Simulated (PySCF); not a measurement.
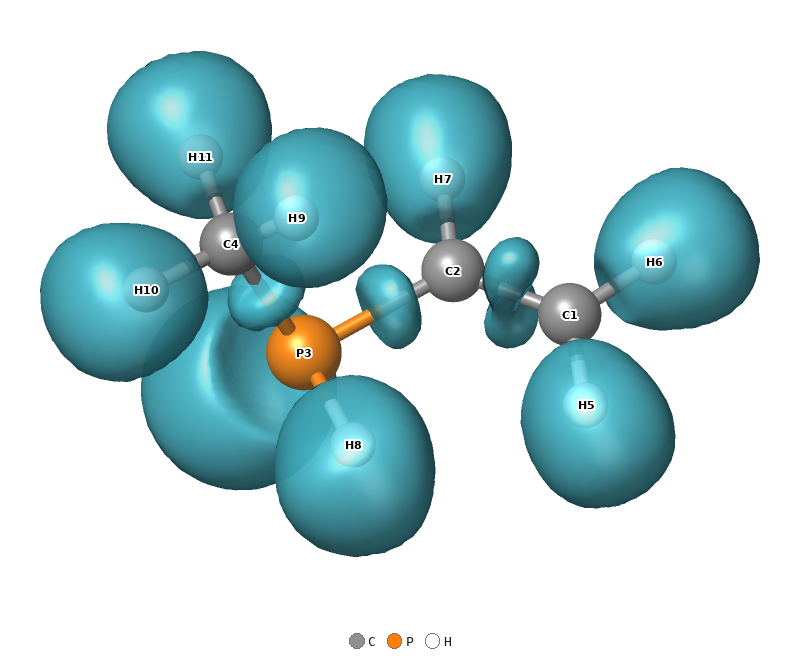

Figure 1: C3H7P. Isosurface of the ELF at 0.85 (cyan), seen at an oblique angle. Core shells and regions of very low density are left out.

Geometry: PBE0-D3(BJ)/def2-SVP.

All numbers below come from PySCF, CAM-B3LYP/def2-SVPD, SCF density, gas phase.

Input file:

```
{"job": {"kind": "uv", "xc": "CAM-B3LYP", "basis": "def2-SVPD", "dynamic": true, "nstates": 6, "ntriplets": 0}, "charge": 0, "multiplicity": 1}
C      1.984018    -0.177144    -0.642964
C      1.004066    -0.336934     0.251338
P     -0.268015     0.885058     0.703342
C     -1.803957    -0.016854     0.177782
H      2.054097     0.720159    -1.266825
H      2.760051    -0.936586    -0.781516
H      0.986069    -1.253069     0.857620
H     -0.121917     1.722398    -0.445374
H     -1.736555    -0.429247    -0.839033
H     -2.659240     0.672749     0.237038
H     -1.992230    -0.838106     0.885658
```

Command:

```sh
OMP_NUM_THREADS=1 python probes_run.py task.json out
```

### Where are the electrons localised?

At this value the surface marks out one region between bonded C–C atoms (shared pairs), two regions between bonded C–P atoms (shared pairs), seven regions around hydrogen nuclei and one lobe on P, pointing away from the bonds (lone pairs).

Values along some short contacts:
C–C (1.34 Å): the ELF peaks at about 0.95 between the atoms (a multiple bond). C–P (1.82 Å): the ELF peaks at about 0.95 between the atoms, as expected for localised, covalent bonding.

The TDDFT CAM-B3LYP/def2-SVPD run behind this (11 atoms in its input) needed 15 s of wall time on one thread of Arm Neoverse V1, with a peak memory of 0.66 GiB. The host was shared with other jobs, which can slow a run.
